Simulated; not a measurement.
Molecular dynamics, with input and output: Si2H5OF (part 1 of 3)

The run: molecular dynamics of Si2H5OF. Method and program: RKS PBE0/def2-SVP.

It belongs to a series of runs on one base structure; here: dynamics from the highest image of the converged band. Figures and captions count atoms from 1; the log counts them from 0 in places.

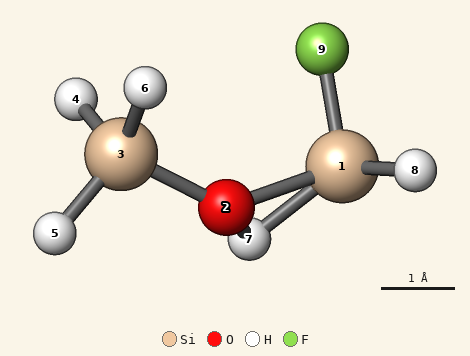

*The input geometry (ball-and-stick view, seen at a tilt; atoms are numbered from 1 in the order of the input).*

Bond lengths as drawn: F–Si 1.64 Å, H–O 1.24 Å, H–Si 1.49 to 1.65 Å and O–Si 1.70 to 1.87 Å.

The input
```yaml
crystal:
  periodic: [false, false, false]
  atoms:
    - { symbol: Si, position_ang: [0.309341, 0.069778, -0.517904] }
    - { symbol: O, position_ang: [0.568603, -0.021796, 1.331734] }
    - { symbol: Si, position_ang: [-0.339795, -0.519621, 2.684149] }
    - { symbol: H, position_ang: [-0.798207, -1.923833, 2.49292] }
    - { symbol: H, position_ang: [0.550204, -0.434131, 3.873814] }
    - { symbol: H, position_ang: [-1.502294, 0.400185, 2.821672] }
    - { symbol: H, position_ang: [1.294015, -0.676042, 0.573291] }
    - { symbol: H, position_ang: [0.111312, 1.543039, -0.771435] }
    - { symbol: F, position_ang: [-1.212782, -0.524277, -0.655241] }
basis:
  gaussian: { orbitals: def2-SVP }
hamiltonian:
  xc: pbe0
md:
  timestep: 0.5
  n_steps: 200
  ensemble: nve
  temperature: 100.0
  initial_velocities: maxwell_boltzmann
  seed: 11870
```

Run on 2 threads of Arm Neoverse V1, 24 GiB of memory available, shared host.

Command:
```bash
dft run input.yaml --threads 2 --pin off --max-ram 3072MiB --backend cpu --events-out ev --progress --plain --runs-dir out
```

Output
```
Engine: dft, aarch64-unknown-linux-gnu
Functional definition: PBE0
  parameter a = 0.25
  parameter kappa = 0.804
  parameter beta = 0.06672455060314922
  exchange = (1 - a)*pbe_x(kappa = kappa, mu = beta*pi^2/3) + a*exact_x
  correlation = pbe_c(beta = beta)
898 factors; integrals over basis functions are off by at most 3.5e-4 eV
mean field evaluation 1: about -20576.1431 eV, gradient 4.9e1 eV
mean field evaluation 2: about -20564.9641 eV, gradient 9.0e1 eV
mean field evaluation 4: about -20580.1923 eV, gradient 5.5e0 eV
mean field evaluation 8: about -20580.2479 eV, gradient 2.6e-2 eV
mean field -20580.24789978 eV, -756.3101605237 hartree, gradient 1.6e-5 eV, S^2 0.000000; 0 other end points of the search recorded, 0 dependent functions left out
the calculation of the forces begins
reference -20580.24792664 eV, -756.3101615111 hartree; 25, 25 occupied and 64, 64 virtual orbitals, 898 factors
md step     0: t =     0.00 fs  T =   100.0 K  F+E_penalty+E_count = -20580.24789978 eV  E_kin = 0.090482 eV  conserved = -20580.15741778 eV  (24 SCF iters)
these checks for a lower state are left out or cut short: starts, cluster_reference, orbital_swaps, neighbouring_geometries, increment
898 factors; integrals over basis functions are off by at most 3.5e-4 eV
mean field evaluation 16: about -20580.2407 eV, gradient 3.5e-1 eV
mean field -20580.24698624 eV, -756.3101269521 hartree, gradient 2.7e-5 eV, S^2 0.000000; 0 other end points of the search recorded, 0 dependent functions left out
the calculation of the forces begins
reference -20580.24701310 eV, -756.3101279390 hartree; 25, 25 occupied and 64, 64 virtual orbitals, 898 factors
md step     1: t =     0.50 fs  T =    99.0 K  F+E_penalty+E_count = -20580.24698624 eV  E_kin = 0.089574 eV  conserved = -20580.15741212 eV  (22 SCF iters)
[... from here on the SCF iterations and repeated set-up lines of each step are left out, up to the last step ...]
md step     2: t =     1.00 fs  T =    96.2 K  F+E_penalty+E_count = -20580.24439353 eV  E_kin = 0.087002 eV  conserved = -20580.15739107 eV  (22 SCF iters)
md step     3: t =     1.50 fs  T =    91.8 K  F+E_penalty+E_count = -20580.24046403 eV  E_kin = 0.083107 eV  conserved = -20580.15735742 eV  (23 SCF iters)
md step     4: t =     2.00 fs  T =    86.7 K  F+E_penalty+E_count = -20580.23573637 eV  E_kin = 0.078420 eV  conserved = -20580.15731648 eV  (23 SCF iters)
md step     5: t =     2.50 fs  T =    81.3 K  F+E_penalty+E_count = -20580.23086380 eV  E_kin = 0.073589 eV  conserved = -20580.15727450 eV  (23 SCF iters)
md step     6: t =     3.00 fs  T =    76.6 K  F+E_penalty+E_count = -20580.22651345 eV  E_kin = 0.069275 eV  conserved = -20580.15723801 eV  (23 SCF iters)
md step     7: t =     3.50 fs  T =    73.0 K  F+E_penalty+E_count = -20580.22326491 eV  E_kin = 0.066053 eV  conserved = -20580.15721209 eV  (22 SCF iters)
md step     8: t =     4.00 fs  T =    71.1 K  F+E_penalty+E_count = -20580.22153164 eV  E_kin = 0.064333 eV  conserved = -20580.15719898 eV  (23 SCF iters)
md step     9: t =     4.50 fs  T =    71.1 K  F+E_penalty+E_count = -20580.22152474 eV  E_kin = 0.064327 eV  conserved = -20580.15719782 eV  (23 SCF iters)
md step    10: t =     5.00 fs  T =    73.0 K  F+E_penalty+E_count = -20580.22326762 eV  E_kin = 0.066063 eV  conserved = -20580.15720429 eV  (23 SCF iters)
md step    11: t =     5.50 fs  T =    76.8 K  F+E_penalty+E_count = -20580.22666185 eV  E_kin = 0.069450 eV  conserved = -20580.15721200 eV  (23 SCF iters)
md step    12: t =     6.00 fs  T =    82.2 K  F+E_penalty+E_count = -20580.23159019 eV  E_kin = 0.074377 eV  conserved = -20580.15721327 eV  (23 SCF iters)
md step    13: t =     6.50 fs  T =    89.3 K  F+E_penalty+E_count = -20580.23803927 eV  E_kin = 0.080839 eV  conserved = -20580.15719985 eV  (29 SCF iters)
md step    14: t =     7.00 fs  T =    98.4 K  F+E_penalty+E_count = -20580.24622419 eV  E_kin = 0.089059 eV  conserved = -20580.15716545 eV  (29 SCF iters)
md step    15: t =     7.50 fs  T =   110.1 K  F+E_penalty+E_count = -20580.25669449 eV  E_kin = 0.099589 eV  conserved = -20580.15710525 eV  (29 SCF iters)
md step    16: t =     8.00 fs  T =   125.3 K  F+E_penalty+E_count = -20580.27041526 eV  E_kin = 0.113399 eV  conserved = -20580.15701640 eV  (27 SCF iters)
md step    17: t =     8.50 fs  T =   145.8 K  F+E_penalty+E_count = -20580.28881708 eV  E_kin = 0.131919 eV  conserved = -20580.15689768 eV  (27 SCF iters)
md step    18: t =     9.00 fs  T =   173.6 K  F+E_penalty+E_count = -20580.31381666 eV  E_kin = 0.157065 eV  conserved = -20580.15675165 eV  (27 SCF iters)
md step    19: t =     9.50 fs  T =   211.3 K  F+E_penalty+E_count = -20580.34780018 eV  E_kin = 0.191218 eV  conserved = -20580.15658244 eV  (26 SCF iters)
md step    20: t =    10.00 fs  T =   262.1 K  F+E_penalty+E_count = -20580.39357198 eV  E_kin = 0.237175 eV  conserved = -20580.15639704 eV  (29 SCF iters)
md step    21: t =    10.50 fs  T =   329.4 K  F+E_penalty+E_count = -20580.45425551 eV  E_kin = 0.298049 eV  conserved = -20580.15620700 eV  (29 SCF iters)
md step    22: t =    11.00 fs  T =   416.8 K  F+E_penalty+E_count = -20580.53313015 eV  E_kin = 0.377100 eV  conserved = -20580.15603037 eV  (29 SCF iters)
md step    23: t =    11.50 fs  T =   527.7 K  F+E_penalty+E_count = -20580.63338493 eV  E_kin = 0.477494 eV  conserved = -20580.15589113 eV  (26 SCF iters)
md step    24: t =    12.00 fs  T =   665.3 K  F+E_penalty+E_count = -20580.75778136 eV  E_kin = 0.601962 eV  conserved = -20580.15581897 eV  (25 SCF iters)
md step    25: t =    12.50 fs  T =   831.5 K  F+E_penalty+E_count = -20580.90822608 eV  E_kin = 0.752379 eV  conserved = -20580.15584727 eV  (26 SCF iters)
md step    26: t =    13.00 fs  T =  1027.0 K  F+E_penalty+E_count = -20581.08528396 eV  E_kin = 0.929277 eV  conserved = -20580.15600722 eV  (26 SCF iters)
md step    27: t =    13.50 fs  T =  1250.4 K  F+E_penalty+E_count = -20581.28770627 eV  E_kin = 1.131384 eV  conserved = -20580.15632258 eV  (25 SCF iters)
md step    28: t =    14.00 fs  T =  1497.8 K  F+E_penalty+E_count = -20581.51206753 eV  E_kin = 1.355267 eV  conserved = -20580.15680050 eV  (26 SCF iters)
md step    29: t =    14.50 fs  T =  1763.0 K  F+E_penalty+E_count = -20581.75263163 eV  E_kin = 1.595208 eV  conserved = -20580.15742332 eV  (25 SCF iters)
md step    30: t =    15.00 fs  T =  2037.3 K  F+E_penalty+E_count = -20582.00155147 eV  E_kin = 1.843401 eV  conserved = -20580.15815059 eV  (25 SCF iters)
md step    31: t =    15.50 fs  T =  2310.4 K  F+E_penalty+E_count = -20582.24940816 eV  E_kin = 2.090483 eV  conserved = -20580.15892483 eV  (24 SCF iters)
md step    32: t =    16.00 fs  T =  2571.0 K  F+E_penalty+E_count = -20582.48601286 eV  E_kin = 2.326329 eV  conserved = -20580.15968421 eV  (24 SCF iters)
md step    33: t =    16.50 fs  T =  2808.2 K  F+E_penalty+E_count = -20582.70131875 eV  E_kin = 2.540951 eV  conserved = -20580.16036768 eV  (24 SCF iters)
md step    34: t =    17.00 fs  T =  3012.1 K  F+E_penalty+E_count = -20582.88632797 eV  E_kin = 2.725405 eV  conserved = -20580.16092274 eV  (24 SCF iters)
md step    35: t =    17.50 fs  T =  3174.7 K  F+E_penalty+E_count = -20583.03387490 eV  E_kin = 2.872565 eV  conserved = -20580.16130990 eV  (24 SCF iters)
md step    36: t =    18.00 fs  T =  3290.9 K  F+E_penalty+E_count = -20583.13919580 eV  E_kin = 2.977690 eV  conserved = -20580.16150595 eV  (24 SCF iters)
md step    37: t =    18.50 fs  T =  3358.4 K  F+E_penalty+E_count = -20583.20022062 eV  E_kin = 3.038710 eV  conserved = -20580.16151068 eV  (24 SCF iters)
md step    38: t =    19.00 fs  T =  3377.7 K  F+E_penalty+E_count = -20583.21752767 eV  E_kin = 3.056181 eV  conserved = -20580.16134670 eV  (24 SCF iters)
md step    39: t =    19.50 fs  T =  3352.0 K  F+E_penalty+E_count = -20583.19398514 eV  E_kin = 3.032934 eV  conserved = -20580.16105160 eV  (24 SCF iters)
md step    40: t =    20.00 fs  T =  3286.3 K  F+E_penalty+E_count = -20583.13417771 eV  E_kin = 2.973507 eV  conserved = -20580.16067025 eV  (25 SCF iters)
md step    41: t =    20.50 fs  T =  3186.8 K  F+E_penalty+E_count = -20583.04375746 eV  E_kin = 2.883511 eV  conserved = -20580.16024693 eV  (26 SCF iters)
md step    42: t =    21.00 fs  T =  3060.3 K  F+E_penalty+E_count = -20582.92884506 eV  E_kin = 2.769029 eV  conserved = -20580.15981569 eV  (26 SCF iters)
md step    43: t =    21.50 fs  T =  2913.5 K  F+E_penalty+E_count = -20582.79557027 eV  E_kin = 2.636170 eV  conserved = -20580.15939989 eV  (26 SCF iters)
md step    44: t =    22.00 fs  T =  2752.8 K  F+E_penalty+E_count = -20582.64976439 eV  E_kin = 2.490752 eV  conserved = -20580.15901268 eV  (24 SCF iters)
md step    45: t =    22.50 fs  T =  2584.1 K  F+E_penalty+E_count = -20582.49679158 eV  E_kin = 2.338130 eV  conserved = -20580.15866191 eV  (24 SCF iters)
md step    46: t =    23.00 fs  T =  2412.8 K  F+E_penalty+E_count = -20582.34147318 eV  E_kin = 2.183123 eV  conserved = -20580.15835029 eV  (24 SCF iters)
md step    47: t =    23.50 fs  T =  2243.5 K  F+E_penalty+E_count = -20582.18807882 eV  E_kin = 2.030003 eV  conserved = -20580.15807542 eV  (24 SCF iters)
md step    48: t =    24.00 fs  T =  2080.6 K  F+E_penalty+E_count = -20582.04036050 eV  E_kin = 1.882525 eV  conserved = -20580.15783562 eV  (24 SCF iters)
md step    49: t =    24.50 fs  T =  1927.4 K  F+E_penalty+E_count = -20581.90159166 eV  E_kin = 1.743964 eV  conserved = -20580.15762808 eV  (24 SCF iters)
md step    50: t =    25.00 fs  T =  1787.3 K  F+E_penalty+E_count = -20581.77461145 eV  E_kin = 1.617161 eV  conserved = -20580.15745029 eV  (24 SCF iters)
md step    51: t =    25.50 fs  T =  1662.8 K  F+E_penalty+E_count = -20581.66186013 eV  E_kin = 1.504559 eV  conserved = -20580.15730109 eV  (24 SCF iters)
md step    52: t =    26.00 fs  T =  1556.3 K  F+E_penalty+E_count = -20581.56539524 eV  E_kin = 1.408214 eV  conserved = -20580.15718083 eV  (27 SCF iters)
md step    53: t =    26.50 fs  T =  1469.7 K  F+E_penalty+E_count = -20581.48688361 eV  E_kin = 1.329792 eV  conserved = -20580.15709163 eV  (27 SCF iters)
md step    54: t =    27.00 fs  T =  1404.2 K  F+E_penalty+E_count = -20581.42756240 eV  E_kin = 1.270524 eV  conserved = -20580.15703834 eV  (27 SCF iters)
md step    55: t =    27.50 fs  T =  1360.6 K  F+E_penalty+E_count = -20581.38816026 eV  E_kin = 1.231130 eV  conserved = -20580.15702982 eV  (27 SCF iters)
md step    56: t =    28.00 fs  T =  1339.2 K  F+E_penalty+E_count = -20581.36877084 eV  E_kin = 1.211694 eV  conserved = -20580.15707688 eV  (27 SCF iters)
md step    57: t =    28.50 fs  T =  1338.9 K  F+E_penalty+E_count = -20581.36868799 eV  E_kin = 1.211494 eV  conserved = -20580.15719381 eV  (27 SCF iters)
md step    58: t =    29.00 fs  T =  1358.1 K  F+E_penalty+E_count = -20581.38620464 eV  E_kin = 1.228808 eV  conserved = -20580.15739655 eV  (27 SCF iters)
md step    59: t =    29.50 fs  T =  1393.3 K  F+E_penalty+E_count = -20581.41839338 eV  E_kin = 1.260692 eV  conserved = -20580.15770143 eV  (28 SCF iters)
md step    60: t =    30.00 fs  T =  1439.8 K  F+E_penalty+E_count = -20581.46089032 eV  E_kin = 1.302767 eV  conserved = -20580.15812315 eV  (24 SCF iters)
md step    61: t =    30.50 fs  T =  1490.9 K  F+E_penalty+E_count = -20581.50771309 eV  E_kin = 1.349039 eV  conserved = -20580.15867397 eV  (27 SCF iters)
md step    62: t =    31.00 fs  T =  1538.2 K  F+E_penalty+E_count = -20581.55114983 eV  E_kin = 1.391794 eV  conserved = -20580.15935583 eV  (27 SCF iters)
md step    63: t =    31.50 fs  T =  1571.2 K  F+E_penalty+E_count = -20581.58182646 eV  E_kin = 1.421679 eV  conserved = -20580.16014731 eV  (27 SCF iters)
md step    64: t =    32.00 fs  T =  1578.4 K  F+E_penalty+E_count = -20581.58916726 eV  E_kin = 1.428188 eV  conserved = -20580.16097946 eV  (29 SCF iters)
md step    65: t =    32.50 fs  T =  1548.3 K  F+E_penalty+E_count = -20581.56262680 eV  E_kin = 1.400936 eV  conserved = -20580.16169121 eV  (28 SCF iters)
md step    66: t =    33.00 fs  T =  1472.4 K  F+E_penalty+E_count = -20581.49424634 eV  E_kin = 1.332241 eV  conserved = -20580.16200534 eV  (28 SCF iters)
md step    67: t =    33.50 fs  T =  1349.7 K  F+E_penalty+E_count = -20581.38283027 eV  E_kin = 1.221265 eV  conserved = -20580.16156526 eV  (24 SCF iters)
md step    68: t =    34.00 fs  T =  1192.4 K  F+E_penalty+E_count = -20581.23900673 eV  E_kin = 1.078901 eV  conserved = -20580.16010577 eV  (24 SCF iters)
md step    69: t =    34.50 fs  T =  1028.7 K  F+E_penalty+E_count = -20581.08851223 eV  E_kin = 0.930752 eV  conserved = -20580.15776015 eV  (27 SCF iters)
md step    70: t =    35.00 fs  T =   899.7 K  F+E_penalty+E_count = -20580.96932709 eV  E_kin = 0.814034 eV  conserved = -20580.15529343 eV  (27 SCF iters)
md step    71: t =    35.50 fs  T =   846.5 K  F+E_penalty+E_count = -20580.91976456 eV  E_kin = 0.765885 eV  conserved = -20580.15387938 eV  (27 SCF iters)
md step    72: t =    36.00 fs  T =   891.7 K  F+E_penalty+E_count = -20580.96120941 eV  E_kin = 0.806858 eV  conserved = -20580.15435171 eV  (27 SCF iters)
md step    73: t =    36.50 fs  T =  1027.6 K  F+E_penalty+E_count = -20581.08633163 eV  E_kin = 0.929825 eV  conserved = -20580.15650680 eV  (24 SCF iters)
md step    74: t =    37.00 fs  T =  1219.0 K  F+E_penalty+E_count = -20581.26220592 eV  E_kin = 1.102957 eV  conserved = -20580.15924893 eV  (24 SCF iters)
md step    75: t =    37.50 fs  T =  1419.9 K  F+E_penalty+E_count = -20581.44619335 eV  E_kin = 1.284765 eV  conserved = -20580.16142807 eV  (24 SCF iters)
md step    76: t =    38.00 fs  T =  1592.0 K  F+E_penalty+E_count = -20581.60297588 eV  E_kin = 1.440483 eV  conserved = -20580.16249245 eV  (27 SCF iters)
md step    77: t =    38.50 fs  T =  1713.9 K  F+E_penalty+E_count = -20581.71327032 eV  E_kin = 1.550737 eV  conserved = -20580.16253336 eV  (27 SCF iters)
md step    78: t =    39.00 fs  T =  1780.8 K  F+E_penalty+E_count = -20581.77321989 eV  E_kin = 1.611277 eV  conserved = -20580.16194303 eV  (27 SCF iters)
md step    79: t =    39.50 fs  T =  1799.2 K  F+E_penalty+E_count = -20581.78901920 eV  E_kin = 1.627910 eV  conserved = -20580.16110957 eV  (25 SCF iters)
md step    80: t =    40.00 fs  T =  1780.4 K  F+E_penalty+E_count = -20581.77125371 eV  E_kin = 1.610971 eV  conserved = -20580.16028294 eV  (27 SCF iters)
md step    81: t =    40.50 fs  T =  1736.8 K  F+E_penalty+E_count = -20581.73107557 eV  E_kin = 1.571501 eV  conserved = -20580.15957497 eV  (27 SCF iters)
md step    82: t =    41.00 fs  T =  1679.2 K  F+E_penalty+E_count = -20581.67837139 eV  E_kin = 1.519365 eV  conserved = -20580.15900618 eV  (27 SCF iters)
md step    83: t =    41.50 fs  T =  1616.6 K  F+E_penalty+E_count = -20581.62131263 eV  E_kin = 1.462766 eV  conserved = -20580.15854663 eV  (27 SCF iters)
md step    84: t =    42.00 fs  T =  1556.7 K  F+E_penalty+E_count = -20581.56668663 eV  E_kin = 1.408536 eV  conserved = -20580.15815057 eV  (27 SCF iters)
md step    85: t =    42.50 fs  T =  1506.1 K  F+E_penalty+E_count = -20581.52051290 eV  E_kin = 1.362738 eV  conserved = -20580.15777493 eV  (27 SCF iters)
md step    86: t =    43.00 fs  T =  1471.2 K  F+E_penalty+E_count = -20581.48858472 eV  E_kin = 1.331180 eV  conserved = -20580.15740503 eV  (27 SCF iters)
md step    87: t =    43.50 fs  T =  1458.4 K  F+E_penalty+E_count = -20581.47661583 eV  E_kin = 1.319553 eV  conserved = -20580.15706293 eV  (27 SCF iters)
md step    88: t =    44.00 fs  T =  1473.2 K  F+E_penalty+E_count = -20581.48982471 eV  E_kin = 1.333015 eV  conserved = -20580.15680946 eV  (27 SCF iters)
md step    89: t =    44.50 fs  T =  1519.9 K  F+E_penalty+E_count = -20581.53199541 eV  E_kin = 1.375277 eV  conserved = -20580.15671791 eV  (27 SCF iters)
md step    90: t =    45.00 fs  T =  1599.8 K  F+E_penalty+E_count = -20581.60439134 eV  E_kin = 1.447554 eV  conserved = -20580.15683693 eV  (27 SCF iters)
md step    91: t =    45.50 fs  T =  1710.7 K  F+E_penalty+E_count = -20581.70507323 eV  E_kin = 1.547914 eV  conserved = -20580.15715874 eV  (27 SCF iters)
md step    92: t =    46.00 fs  T =  1847.3 K  F+E_penalty+E_count = -20581.82906176 eV  E_kin = 1.671445 eV  conserved = -20580.15761637 eV  (27 SCF iters)
md step    93: t =    46.50 fs  T =  2001.8 K  F+E_penalty+E_count = -20581.96936462 eV  E_kin = 1.811251 eV  conserved = -20580.15811323 eV  (27 SCF iters)
md step    94: t =    47.00 fs  T =  2166.0 K  F+E_penalty+E_count = -20582.11843305 eV  E_kin = 1.959868 eV  conserved = -20580.15856493 eV  (27 SCF iters)
md step    95: t =    47.50 fs  T =  2332.5 K  F+E_penalty+E_count = -20582.26943570 eV  E_kin = 2.110506 eV  conserved = -20580.15892948 eV  (27 SCF iters)
md step    96: t =    48.00 fs  T =  2495.2 K  F+E_penalty+E_count = -20582.41690115 eV  E_kin = 2.257684 eV  conserved = -20580.15921719 eV  (27 SCF iters)
md step    97: t =    48.50 fs  T =  2649.3 K  F+E_penalty+E_count = -20582.55658685 eV  E_kin = 2.397110 eV  conserved = -20580.15947713 eV  (27 SCF iters)
md step    98: t =    49.00 fs  T =  2790.6 K  F+E_penalty+E_count = -20582.68474484 eV  E_kin = 2.524965 eV  conserved = -20580.15978015 eV  (25 SCF iters)
md step    99: t =    49.50 fs  T =  2914.3 K  F+E_penalty+E_count = -20582.79708965 eV  E_kin = 2.636896 eV  conserved = -20580.16019396 eV  (26 SCF iters)
md step   100: t =    50.00 fs  T =  3013.9 K  F+E_penalty+E_count = -20582.88780526 eV  E_kin = 2.727042 eV  conserved = -20580.16076367 eV  (26 SCF iters)
md step   101: t =    50.50 fs  T =  3080.7 K  F+E_penalty+E_count = -20582.94892583 eV  E_kin = 2.787451 eV  conserved = -20580.16147519 eV  (24 SCF iters)
md step   102: t =    51.00 fs  T =  3103.8 K  F+E_penalty+E_count = -20582.97057705 eV  E_kin = 2.808355 eV  conserved = -20580.16222196 eV  (24 SCF iters)
md step   103: t =    51.50 fs  T =  3072.3 K  F+E_penalty+E_count = -20582.94260413 eV  E_kin = 2.779837 eV  conserved = -20580.16276704 eV  (24 SCF iters)
md step   104: t =    52.00 fs  T =  2978.8 K  F+E_penalty+E_count = -20582.85803825 eV  E_kin = 2.695275 eV  conserved = -20580.16276328 eV  (24 SCF iters)
md step   105: t =    52.50 fs  T =  2825.0 K  F+E_penalty+E_count = -20582.71801766 eV  E_kin = 2.556118 eV  conserved = -20580.16190013 eV  (24 SCF iters)
```

The PBE0/def2-SVP dynamics run behind this (9 atoms in its input) took 5.8 min (wall time) on 2 threads of Arm Neoverse V1. The machine was shared, and the program was a development build.
